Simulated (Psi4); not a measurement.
**TPSS/6-31G(d) (spherical functions) run of CHClGaNO (SMILES O=C=[N][GaH][Cl])**

What is the vertical ionisation energy of CHClGaNO at TPSS/6-31G* (spherical functions)? Input form: a QCSchema input.

The results are computed with Psi4 1.11.

1 further run of the same task is left out (set aside as unsound or not needed).

### Step 1. The system as given

The species is CHClGaNO (6 atoms), meant as a singlet with charge 0. As SMILES, `O=C=[N][GaH][Cl]`. The coordinates come from a PBE0-D4/def2-TZVP relaxation. This is one conformer, not always the lowest.

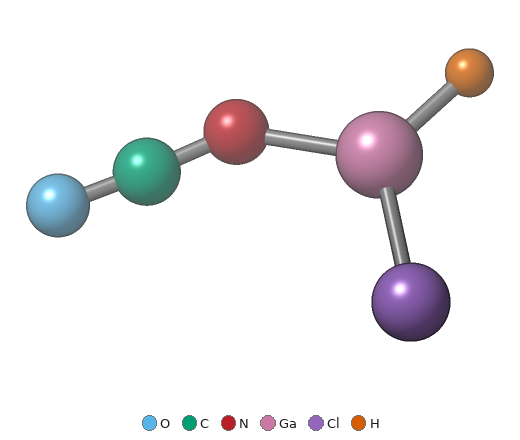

The structure, seen from a chosen angle (oxygen blue, carbon teal, nitrogen red, gallium pink, chlorine purple, hydrogen orange).

### Step 2. A single-point energy at TPSS/6-31G(d) (spherical functions)

chclgano.json

```json
{
 "schema_name": "qcschema_input",
 "schema_version": 1,
 "molecule": {
  "schema_name": "qcschema_molecule",
  "schema_version": 2,
  "symbols": ["O", "C", "N", "Ga", "Cl", "H"],
  "geometry": [-1.32318623, -4.96355464, -1.31657219, -1.30731253, -2.80813302, -0.88363594, -1.43014473, -0.57579955, -0.46846311, 0.46959694, 2.12480805, 0.52099749, 4.3414568, 1.31260377, 1.28085637, -0.6706638, 4.78932189, 0.77988997],
  "molecular_charge": 0,
  "molecular_multiplicity": 1,
  "fix_symmetry": "c1",
  "fix_com": true,
  "fix_orientation": true
 },
 "driver": "energy",
 "model": {
  "method": "tpss",
  "basis": "6-31G*"
 },
 "keywords": {
  "reference": "rks",
  "puream": true,
  "e_convergence": 1e-09,
  "d_convergence": 1e-08,
  "scf_type": "pk",
  "dft_radial_points": 99,
  "dft_spherical_points": 590,
  "scf_properties": ["MULLIKEN_CHARGES", "LOWDIN_CHARGES", "MAYER_INDICES"]
 }
}
```

On the command line:

```bash
$ psi4 --qcschema chclgano.json -n 1 --memory 1600MB
```

stdout, shortened:

```text
[...]
  Running in c1 symmetry.
[...]
  Nuclear repulsion =  378.168383066356114
[...]
  Multiplicity = 1
[...]
  Nalpha       = 35
  Nbeta        = 35
[...]
    Number of basis functions: 94
[...]
   @RKS iter   1: -2551.23769936445933   -8.88652e-01   3.35924e-02 DIIS/ADIIS
[...]
   @RKS iter  15: -2553.55552420185086   -3.18323e-12   6.66459e-09 DIIS
[...]
    Orbital Energies [Eh]
    ---------------------
    Doubly Occupied:
       1A   -371.625853     2A   -100.986946     3A    -45.541863
       4A    -40.315692     5A    -40.311673     6A    -40.310826
       7A    -18.958219     8A    -14.141901     9A    -10.131232
      10A     -9.240673    11A     -7.018433    12A     -7.012723
      13A     -7.011410    14A     -5.405280    15A     -3.709458
      16A     -3.701463    17A     -3.698536    18A     -1.041997
      19A     -0.875254    20A     -0.807389    21A     -0.791616
      22A     -0.790099    23A     -0.789063    24A     -0.788525
      25A     -0.743585    26A     -0.514864    27A     -0.452215
      28A     -0.418445    29A     -0.417263    30A     -0.390985
      31A     -0.342695    32A     -0.306851    33A     -0.294372
      34A     -0.273791    35A     -0.271285
[...]
  @RKS Final Energy: -2553.55552420185086
   => Energetics <=
    Nuclear Repulsion Energy =            378.1683830663561139
    One-Electron Energy =               -4299.9085386179758643
    Two-Electron Energy =                1492.8138992087340284
    DFT Exchange-Correlation Energy =    -124.6292678589653065
    Empirical Dispersion Energy =           0.0000000000000000
    VV10 Nonlocal Energy =                  0.0000000000000000
    Total Energy =                      -2553.5555242018508579
[...]
 Multipole Moments:
 ------------------------------------------------------------------------------------
     Multipole            Electronic (a.u.)      Nuclear  (a.u.)        Total (a.u.)
 ------------------------------------------------------------------------------------
 L = 1.  Multiply by 2.5417464519 to convert [e a0] to [Debye]
 Dipole X            :        -59.5382137           59.2512288           -0.2869849
 Dipole Y            :        -31.6056313           32.3848034            0.7791721
 Dipole Z            :        -19.5049851           19.5917355            0.0867504
 Magnitude           :                                                    0.8348623
[...]
  Mulliken Charges: (a.u.)
   Center  Symbol    Alpha    Beta     Spin     Total
       1     O     4.16397  4.16397  0.00000 -0.32795
       2     C     2.71036  2.71036  0.00000  0.57929
       3     N     3.70383  3.70383  0.00000 -0.40765
       4    GA    15.41750 15.41750  0.00000  0.16501
       5    CL     8.55369  8.55369  0.00000 -0.10738
       6     H     0.45066  0.45066  0.00000  0.09868
   Total alpha = 35.00000, Total beta = 35.00000, Total charge = -0.00000
  Lowdin Charges: (a.u.)
   Center  Symbol    Alpha    Beta     Spin     Total
[...]
```

The result, in JSON:

```text
{
 "driver": "energy",
 "model": {
  "method": "tpss",
  "basis": "6-31G*"
 },
 "success": true,
 "return_result": -2553.555524201851,
 "properties": {
  "calcinfo_nbasis": 94,
  "calcinfo_nmo": 94,
  "calcinfo_nalpha": 35,
  "calcinfo_nbeta": 35,
  "calcinfo_natom": 6,
  "nuclear_repulsion_energy": 378.1683830663561,
  "return_energy": -2553.555524201851,
  "scf_one_electron_energy": -4299.908538617976,
  "scf_two_electron_energy": 1492.813899208734,
  "scf_xc_energy": -124.6292678589653,
  "scf_dipole_moment": [-0.2869848729854283, 0.7791721018990359, 0.08675042322575166],
  "scf_total_energy": -2553.555524201851,
  "scf_iterations": 15
 }
}
```

Wall time 26 s (1 thread of Intel Xeon 6975P-C (Granite Rapids), shared host); peak memory 0.91 GiB.

### Step 3. The doublet cation

input.json

```json
{
 "schema_name": "qcschema_input",
 "schema_version": 1,
 "molecule": {
  "schema_name": "qcschema_molecule",
  "schema_version": 2,
  "symbols": ["O", "C", "N", "Ga", "Cl", "H"],
  "geometry": [-1.32318623, -4.96355464, -1.31657219, -1.30731253, -2.80813302, -0.88363594, -1.43014473, -0.57579955, -0.46846311, 0.46959694, 2.12480805, 0.52099749, 4.3414568, 1.31260377, 1.28085637, -0.6706638, 4.78932189, 0.77988997],
  "molecular_charge": 1,
  "molecular_multiplicity": 2,
  "fix_symmetry": "c1",
  "fix_com": true,
  "fix_orientation": true
 },
 "driver": "energy",
 "model": {
  "method": "tpss",
  "basis": "6-31G*"
 },
 "keywords": {
  "reference": "uks",
  "puream": true,
  "e_convergence": 1e-09,
  "d_convergence": 1e-08,
  "scf_type": "pk",
  "dft_radial_points": 99,
  "dft_spherical_points": 590,
  "maxiter": 100,
  "scf_properties": ["LOWDIN_CHARGES", "QUADRUPOLE", "MULLIKEN_CHARGES"]
 }
}
```

On the command line:

```bash
$ psi4 --qcschema input.json -n 1 --memory 1600MB
```

stdout, shortened:

```text
[...]
  Running in c1 symmetry.
[...]
  Nuclear repulsion =  378.168383066356114
[...]
  Multiplicity = 2
[...]
  Nalpha       = 35
  Nbeta        = 34
[...]
    Number of basis functions: 94
[...]
   @UKS iter   1: -2550.68431375023465   -3.35267e-01   3.39069e-02 ADIIS/DIIS
[...]
   @UKS iter  26: -2553.17043676829053   -2.27374e-12   7.28424e-10 DIIS
[...]
   @S^2 Observed:                7.564254634E-01
[...]
  @UKS Final Energy: -2553.17043676829053
   => Energetics <=
    Nuclear Repulsion Energy =            378.1683830663561139
    One-Electron Energy =               -4283.6715969874512666
    Two-Electron Energy =                1476.6049434032029239
    DFT Exchange-Correlation Energy =    -124.2721662503981719
    Empirical Dispersion Energy =           0.0000000000000000
    VV10 Nonlocal Energy =                  0.0000000000000000
    Total Energy =                      -2553.1704367682905286
[...]
 Multipole Moments:
 ------------------------------------------------------------------------------------
     Multipole            Electronic (a.u.)      Nuclear  (a.u.)        Total (a.u.)
 ------------------------------------------------------------------------------------
 L = 1.  Multiply by 2.5417464519 to convert [e a0] to [Debye]
 Dipole X            :        -58.8116266           59.2512288            0.4396023
 Dipole Y            :        -31.9641415           32.3848034            0.4206620
 Dipole Z            :        -19.4170656           19.5917355            0.1746699
 Magnitude           :                                                    0.6330215
 L = 2.  Multiply by 1.3450342976 to convert [e a0^2] to [Debye ang]
 Quadrupole XX       :       -391.8952550          366.2843196          -25.6109354
 Quadrupole XY       :       -202.0798103          204.9289318            2.8491215
[...]
  Mulliken Charges: (a.u.)
   Center  Symbol    Alpha    Beta     Spin     Total
       1     O     4.21098  3.93242  0.27857 -0.14340
       2     C     2.59446  2.68427 -0.08982  0.72127
       3     N     3.85430  3.40904  0.44526 -0.26334
       4    GA    15.35743 15.39027 -0.03284  0.25230
       5    CL     8.58077  8.18388  0.39689  0.23535
       6     H     0.40206  0.40012  0.00194  0.19782
   Total alpha = 35.00000, Total beta = 34.00000, Total charge =  1.00000
  Lowdin Charges: (a.u.)
   Center  Symbol    Alpha    Beta     Spin     Total
[...]
```

The result, in JSON:

```text
{
 "driver": "energy",
 "model": {
  "method": "tpss",
  "basis": "6-31G*"
 },
 "success": true,
 "return_result": -2553.1704367682905,
 "properties": {
  "calcinfo_nbasis": 94,
  "calcinfo_nmo": 94,
  "calcinfo_nalpha": 35,
  "calcinfo_nbeta": 34,
  "calcinfo_natom": 6,
  "nuclear_repulsion_energy": 378.1683830663561,
  "return_energy": -2553.1704367682905,
  "scf_one_electron_energy": -4283.671596987451,
  "scf_two_electron_energy": 1476.604943403203,
  "scf_xc_energy": -124.27216625039817,
  "scf_dipole_moment": [0.43960225542342357, 0.42066196273633594, 0.17466988130898287],
  "scf_total_energy": -2553.1704367682905,
  "scf_iterations": 26
 }
}
```

It took 61 s on 1 thread of Intel Xeon 6975P-C (Granite Rapids), shared host; peak memory 0.91 GiB.

### Step 4. Summary of results

Level: TPSS/6-31G* (spherical functions).

```
                                          quantity           value
                    singlet CHClGaNO: total energy  -2553.55552 Eh
                   singlet CHClGaNO: dipole moment          2.12 D
                     singlet CHClGaNO: HOMO energy        -7.38 eV
                     singlet CHClGaNO: LUMO energy        -2.44 eV
                   singlet CHClGaNO: HOMO–LUMO gap         4.94 eV
                      doublet cation: total energy  -2553.17044 Eh
doublet cation: HOMO energy (highest over α and β)       -13.81 eV
 doublet cation: LUMO energy (lowest over α and β)       -13.51 eV
                              doublet cation: ⟨S²⟩           0.756
vertical ionisation energy (to the doublet cation)       10.479 eV
```

In words: The vertical ionisation energy comes to 10.48 eV (242 kcal/mol). The negative HOMO energy of the first species, 7.38 eV, lies 3.10 eV below that difference.
